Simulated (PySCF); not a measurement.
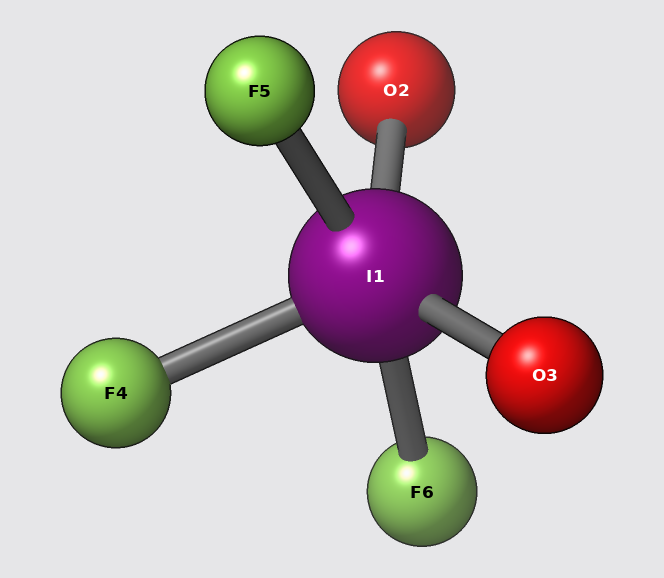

Numbered structure. The geometry was computed by an optimisation with PBE0/def2-SVP with core potentials.

Give the bond lengths.

```tsv
bond	length (Å)
I1–O2	1.777
I1–O3	1.777
I1–F4	1.894
I1–F5	1.908
I1–F6	1.908
```

Cost: the run behind this (6 atoms in its input) took 72 s of wall time on 2 threads of Arm Neoverse V2. The host was shared with other jobs, which can slow a run.
